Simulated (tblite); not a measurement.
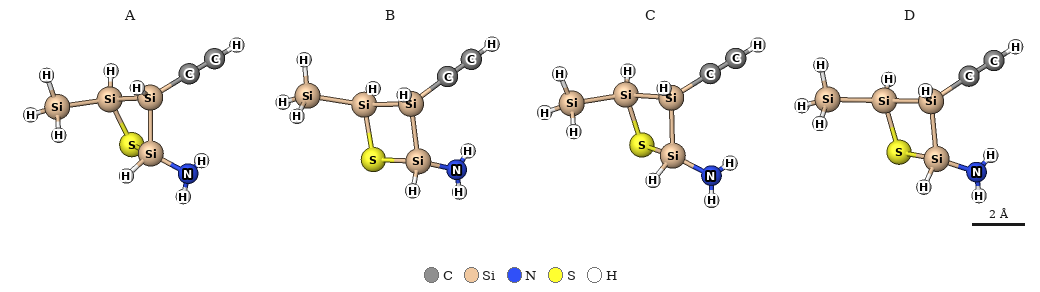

4 geometries from one relaxation of C$_{2}$H$_{9}$NSSi$_{4}$, in shuffled order. Style: ball-and-stick. Shown face on.

Method: GFN2-xTB geometry optimisation, gas phase in tblite. 

Q: Order the frames from highest to lowest energy.

A: A, C, D, B. They are steps 0, 34, 62, 128, at +16.8 kcal/mol, +1.95 kcal/mol, +0.66 kcal/mol relative to the last. The largest moves after the best rigid fit, 1.20 Å, are those of S and H atoms. Largest moves by element: H 1.20 Å, S 1.19 Å, Si 0.60 Å, N 0.55 Å, C 0.21 Å. Near-neighbour distances that change, for instance: Si–Si 2.878 → 3.212 Å, Si–Si 2.268 → 2.373 Å, Si–Si 2.251 → 2.330 Å, S–Si 2.136 → 2.206 Å. Bond angles that change, for instance: Si–Si–Si 109.5° → 125.8°, N–Si–S 103.9° → 115.3°, Si–Si–H 116.9° → 127.5°. Among other motions, torsion angles change about S–Si by about 35°, S–Si by about 35°, Si–Si by about 30°. Over 128 geometry steps the energy falls by 16.8 kcal/mol.

The GFN2-xTB geometry optimisation behind this (17 atoms in its input) took 1.7 s of wall time on one thread of Arm Neoverse V1, with a peak memory of 0.18 GiB. The host was shared, so the time is rough.
